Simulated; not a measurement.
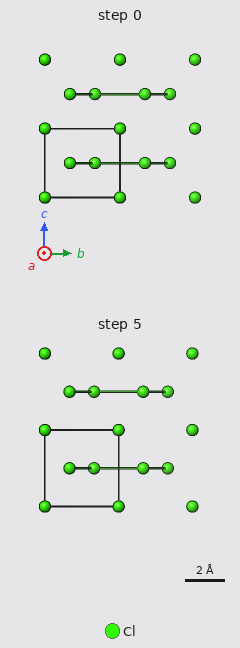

The structure of solid Cl (built on the omega_191 type) (coarse preliminary run) before (top) and after (bottom) a relaxation, at one scale.

The picture is a ball-and-stick view of the cell of the calculation, reduced to other axes, repeated 1 × 2 × 2 with one cell outlined, seen along the a axis. Lengths and directions refer to the drawn axes.

Case: omega type (P6/mmm, No. 191).

Theory: DFT r2SCAN, scalar-relativistic, plane waves, PAW. (plane-wave cutoff 500 eV; k-point mesh 6 × 6 × 6; occupations gaussian; smearing width 0.1 eV; no spin polarisation; cell and atoms relaxed; force threshold 0.04 eV/Å; at most 70 steps)

Q: What changed between the two?

A: After 4 accepted moves (5 points after the start) the energy has fallen by 20.1 meV per atom. All forces vanish by symmetry, so only the cell relaxes. Pressure: 0.86 GPa at the start and −0.01 GPa at the end. The SCF was repeated once at an unchanged geometry on a basis and grid sized afresh for the cell, which shifted the energy by 0.2 meV per atom at most. No atom moves by more than 0.005 Å relative to the cell. Cell: a = b 4.532 → 4.452 Å (−1.8 %), c 3.606 → 4.001 Å (+10.9 %). Volume +7.0 %. Near-neighbour distances that change, for instance: Cl–Cl 2.617 → 2.570 Å. The space group stays P6/mmm (No. 191). The run took roughly 50 core-seconds on a shared host.

Limits of the set-up: an odd number of electrons was run without spin polarisation, which fails if the electron would localise.
